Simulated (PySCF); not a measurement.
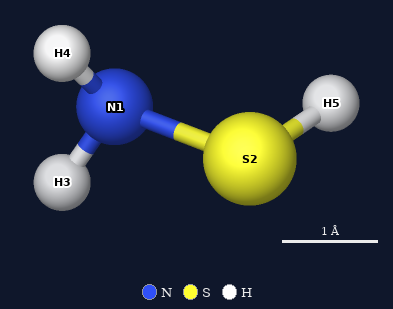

Figure 1. The input geometry (ball-and-stick view, seen at a tilt; atoms are numbered from 1 in the order of the input). Bond lengths as drawn: H–N 1.01 Å, H–S 1.34 Å and N–S 1.72 Å.

## NH₃S: single-point calculation

The run: single-point calculation of NH₃S (Thiohydroxylamine), multiplicity 3. Method and program: PBE/def2-TZVPP, UKS (PySCF 2.14.0).

The geometry is that of the parent species in another charge or spin state. The geometry comes from this level: GFN2-xTB.

Input file (calc.py)
```python
from pyscf import gto, dft

system = gto.M(
    atom='''
N     -0.307572    -0.958847    -0.437850
S      0.317984     1.803498     1.153357
H      0.028421    -2.457948     0.709460
H     -2.146710    -0.991577    -0.981165
H      2.107876     2.604874    -0.443821
''',
    verbose=3,
    max_memory=1860,
    unit='bohr',
    basis='def2-tzvpp',
    spin=2,
)

myscf = dft.UKS(system, xc='pbe')
myscf.grids.level = 5
myscf.conv_tol = 1e-10
myscf.kernel()
if not myscf.converged:
    myscf = myscf.newton().run(myscf.mo_coeff, myscf.mo_occ)

etot = myscf.e_tot
print('E = %.10f Eh' % etot)
```

Run on 1 thread of Arm Neoverse V1, 24 GiB of memory available, shared host.

Launched with:
```bash
OMP_NUM_THREADS=1 python calc.py
```

What the program printed
```
WARN: HOMO -0.0728646517022362 >= LUMO -0.264035367971591

WARN: HOMO -0.0307020858949405 >= LUMO -0.117344499109763

WARN: HOMO -0.0528249058898851 >= LUMO -0.195958731839212

WARN: HOMO -0.0774643524856984 >= LUMO -0.229593686350292

WARN: HOMO -0.0676841637912844 >= LUMO -0.215613655908858

WARN: HOMO -0.067623554727767 >= LUMO -0.217034540322626

WARN: HOMO -0.0651645796482327 >= LUMO -0.215270683534949

WARN: HOMO -0.0659295060545375 >= LUMO -0.216186141538114

WARN: HOMO -0.066231949199441 >= LUMO -0.216862788320671

WARN: HOMO -0.0662355196814062 >= LUMO -0.217009628498157

WARN: HOMO -0.0662129062014074 >= LUMO -0.216956180664218

WARN: HOMO -0.0662720569903072 >= LUMO -0.216884475580984

WARN: HOMO -0.0663524738535841 >= LUMO -0.216899022110618

WARN: HOMO -0.0663374312569829 >= LUMO -0.216864469317301

WARN: HOMO -0.0663258275422933 >= LUMO -0.21684459830138

WARN: HOMO -0.0663383376749778 >= LUMO -0.216858829623628

WARN: HOMO -0.0663367229731975 >= LUMO -0.216855392626068

WARN: HOMO -0.0663364869858256 >= LUMO -0.216854891314301

WARN: HOMO -0.0663363671313846 >= LUMO -0.216855741299286

SCF not converged.
SCF energy = -454.362428619724 after 50 cycles  <S^2> = 2.0038208  2S+1 = 3.0025461

WARN: HOMO -0.0663363010140935 >= LUMO -0.21684737404074

WARN: HOMO -0.06633624585218256 > LUMO -0.2168546531325256 was found in the canonicalized orbitals.

converged SCF energy = -454.362428622729  <S^2> = 2.0038206  2S+1 = 3.002546
E = -454.3624286227 Eh
```

Results in brief

```json
{"quantity": "outcome", "value": "converged"}
{"quantity": "total energy", "value": "−454.362429 hartree"}
{"quantity": "basis functions", "value": "115"}
{"quantity": "⟨S²⟩", "value": "2.004"}
{"quantity": "dipole moment", "value": "0.16 D"}
{"quantity": "wall time", "value": "60 s"}
{"quantity": "peak memory", "value": "0.83 GiB"}
```

Remarks

Further notes kept with the run: occupied level above an empty one.
